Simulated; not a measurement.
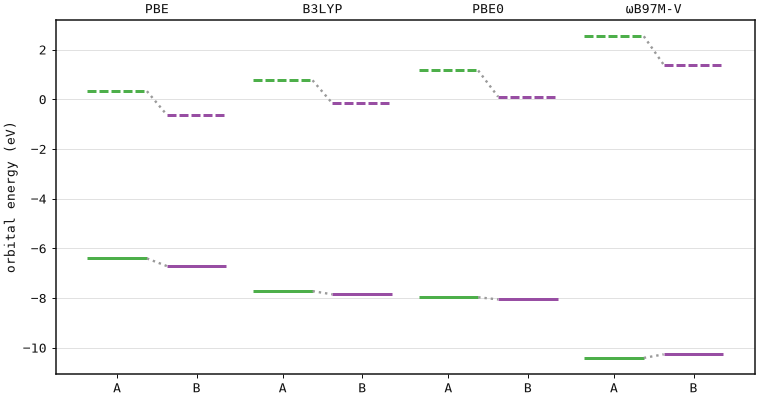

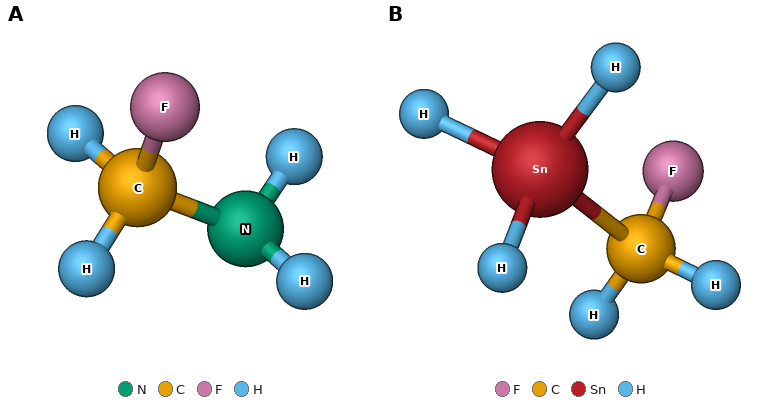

One change: A, CH₄FN (SMILES NCF), becomes B, CH₅FSn (SMILES F[CH2][SnH3]). NH₂ on C is replaced by SnH₃. HOMO (solid) and LUMO (dashed) computed in def2-TZVPP at PBE0-D4/def2-TZVP geometries, both minima by their frequencies, gas phase. Empty levels above zero depend strongly on the basis.

What does the change do to HOMO and LUMO?

Answer. PBE: the HOMO falls by 0.31 eV, the LUMO falls by 0.95 eV, and the separation goes from 6.73 to 6.09 eV. B3LYP: the HOMO falls by 0.13 eV, the LUMO falls by 0.93 eV, and the separation goes from 8.49 to 7.68 eV. PBE0: the HOMO falls by 0.09 eV, the LUMO falls by 1.06 eV, and the separation goes from 9.13 to 8.16 eV. ωB97M-V: the HOMO rises by 0.14 eV, the LUMO falls by 1.14 eV, and the separation goes from 12.95 to 11.66 eV.

Do the functionals agree on the effect?

Answer. Not on every direction; the HOMO shift lies between −0.31 and 0.14 eV and the LUMO shift between −1.14 and −0.93 eV, while the separations themselves differ by up to 6.2 eV between functionals.

Known limits of this run: core potentials past krypton; spin-orbit coupling is left out, and with Sn it can shift these values.
